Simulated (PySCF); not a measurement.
```xyz
15
charge 0, multiplicity 1
C    -2.1667   -0.0434    0.4482
C    -0.7409   -0.0907    0.1072
C     0.0611   -1.1912    0.2112
C     1.5071   -1.1511    0.1128
O     2.2746   -2.0694    0.1584
C     2.1079    0.2758   -0.0626
O     3.2973    0.4772    0.0873
C     1.1946    1.3766   -0.4090
C    -0.1224    1.2574   -0.1831
H    -2.4839   -1.0284    0.8147
H    -2.3441    0.6150    1.2555
H    -2.8544    0.0977   -0.3920
H    -0.3193   -2.1559    0.4787
H     1.6812    2.3260   -0.5232
H    -0.8504    2.0422   -0.2886
```

Geometry: a frame of a GFN2-xTB molecular-dynamics simulation, not a minimum.

Work out the structure from the coordinates.

Formula C7H6O2. SMILES: `CC1=CC(=O)C(=O)C=C1`. Independent rings (smallest set): 1 of 6 members. Among its groups: ketone, alkene. Coordination, clear cases only: 1 C tetrahedral; 5 C trigonal planar.

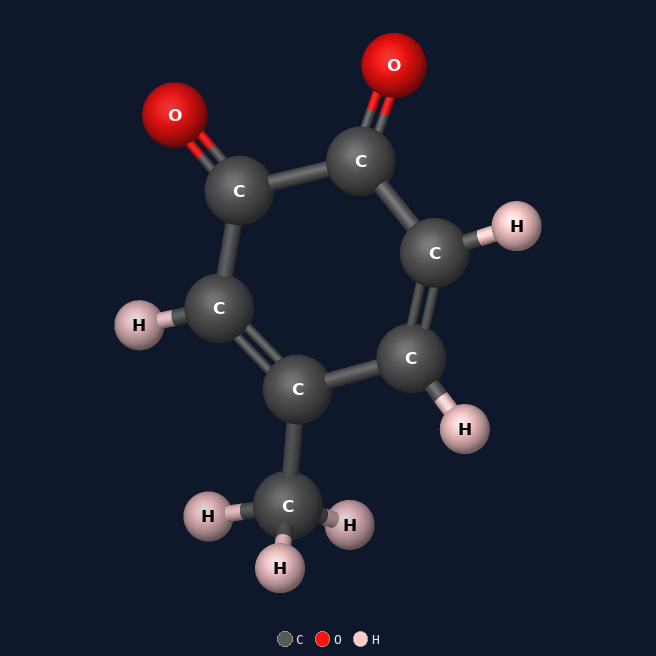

The PBE0/pcSseg-1 NMR shielding run behind this (15 atoms in its input) took 65 s of wall time on one thread (processor not recorded).
